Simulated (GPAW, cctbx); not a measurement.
# How the k-point mesh changes the density of BaAu₂

BaAu₂ in the hexagonal space group P6/mmm; a = 4.927 Å and c = 4.183 Å. Three structure factors of the conventional cell, by PBE in GPAW, with meshes from 2 × 2 × 2 to 6 × 6 × 6 at a cutoff of 450 eV. The geometry is the one relaxed with PBE.

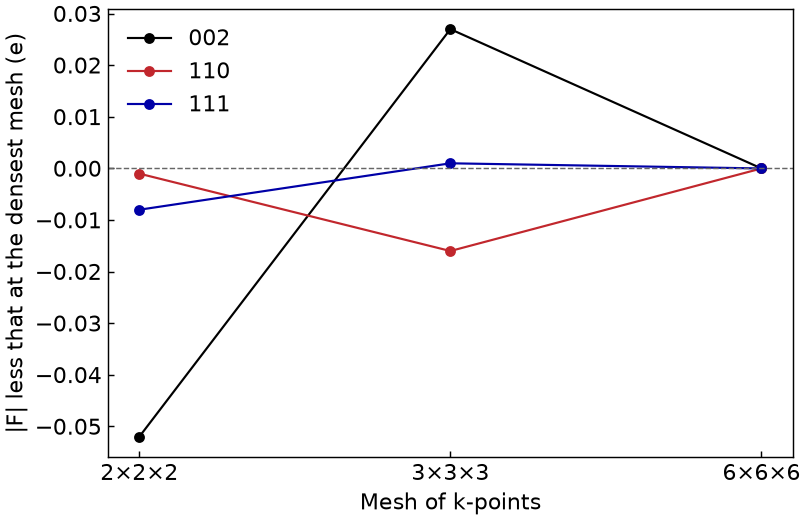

At 2 × 2 × 2 the worst of the three is off by 0.052 e from the last run. From 3 × 3 × 3 on, all three stay within 0.05 e of it. Bonding changes these structure factors by 0.41, 0.34 and 0.30 e.

Values given without a source come from calculations.

Wall times of the underlying runs (BaAu2), all on 1 thread of Intel Xeon at 2.80GHz (Skylake/Cascade Lake), shared host:

| program | run | level | atoms | k-mesh | cutoff | runs | wall time |
| --- | --- | --- | --- | --- | --- | --- | --- |
| GPAW | SCF and density | PBE | 3 | 6×6×6 | 450 eV | 1 | 32 s |
| cctbx | structure factors | – | – | – | – | 3 | 0.57 to 1.2 s each |
| GPAW | SCF and density | PBE | 3 | 2×2×2 | 450 eV | 1 | 28 s |
| GPAW | SCF and density | PBE | 3 | 3×3×3 | 450 eV | 1 | 21 s |

Each time is that of one step. Some steps read the files of earlier runs, which need not all be listed here.
